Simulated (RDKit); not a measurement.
# C3H6F2O: geometry relaxation

- system: C3H6F2O, SMILES CC(F)OCF
- method: MMFF94 (RDKit 2026.09.1)

The geometry comes from this level: PBE0-D4/def2-TZVP.

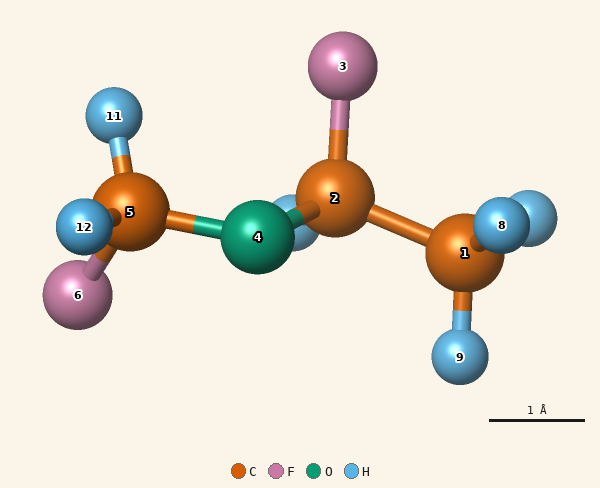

The structure as given in the input (ball-and-stick view, seen at a tilt; atoms are numbered from 1 in the order of the input).

**Input file (ff.py)**
```python
import json
import numpy as np
from rdkit import Chem
from rdkit.Chem import AllChem
from rdkit.Chem import rdDetermineBonds

mol = Chem.MolFromXYZFile("mol.xyz")
rdDetermineBonds.DetermineBonds(mol, charge=0)
print("perceived SMILES:", Chem.MolToSmiles(Chem.RemoveHs(mol)))
symbols = [a.GetSymbol() for a in mol.GetAtoms()]
start = mol.GetConformer().GetPositions().copy()

props = AllChem.MMFFGetMoleculeProperties(mol, mmffVariant="MMFF94")
ff = AllChem.MMFFGetMoleculeForceField(mol, props)
e0 = ff.CalcEnergy()
print(f"start   E = {e0:.5f} kcal/mol")
path, flag, n = [], 1, 0
while flag and n < 2000:
    flag = ff.Minimize(maxIts=50, forceTol=0.0001)
    n += 50
    path.append((n, ff.CalcEnergy(), mol.GetConformer().GetPositions().tolist()))
    print(f"{n:5d}   E = {path[-1][1]:.5f} kcal/mol")
print("converged" if flag == 0 else "iteration limit reached")
final = mol.GetConformer().GetPositions()
for a, p in zip(symbols, final):
    print(f"{a:<2} {p[0]:11.5f} {p[1]:11.5f} {p[2]:11.5f}")
print(f"energy gained {e0 - path[-1][1]:.4f} kcal/mol")
json.dump(dict(symbols=symbols, start=start.tolist(), start_energy=e0, energy=path[-1][1], final=final.tolist(), path=path, success=flag == 0), open("results.json", "w"))
```

**File mol.xyz**
```
12

C     -1.648600    -0.722900     0.053800
C     -0.203900    -0.422200     0.307800
F      0.011000    -0.294300     1.670100
O      0.120400     0.779800    -0.309600
C      1.468200     1.062600    -0.357400
F      2.087800     0.292900    -1.316800
H     -1.936500    -1.631200     0.582900
H     -2.260400     0.109400     0.404400
H     -1.814700    -0.862400    -1.014800
H      0.465500    -1.221100    -0.029500
H      1.963900     0.855100     0.595600
H      1.565600     2.109100    -0.646800
```

Run as:
```bash
python ff.py
```

**The program's output**
```
perceived SMILES: C[C@H](F)OCF
start   E = -17.68384 kcal/mol
   50   E = -21.02400 kcal/mol
converged
C     -1.66043    -0.73548     0.08161
C     -0.18032    -0.44558     0.20362
F      0.13601    -0.36096     1.52237
O      0.09722     0.81489    -0.38268
C      1.48109     1.09876    -0.30923
F      2.13234     0.17880    -1.06515
H     -1.91063    -1.68206     0.56928
H     -2.24666     0.05402     0.56392
H     -1.96622    -0.77685    -0.96832
H      0.41031    -1.24462    -0.25735
H      1.85858     1.06641     0.71748
H      1.66702     2.08748    -0.73586
energy gained 3.3402 kcal/mol
```

**Summary**

```csv
quantity,value
outcome,converged
total energy,−0.033504 hartree
hardware,"1 thread of AMD EPYC (Zen 2), 12 GiB of memory available, shared host"
peak memory,0.074 GiB
```

Run time: the RDKit run behind this (12 atoms in its input) took 0.2 s (wall time) on one thread of AMD EPYC 7R32 (Zen 2). The machine was shared with other jobs, which can slow a run.
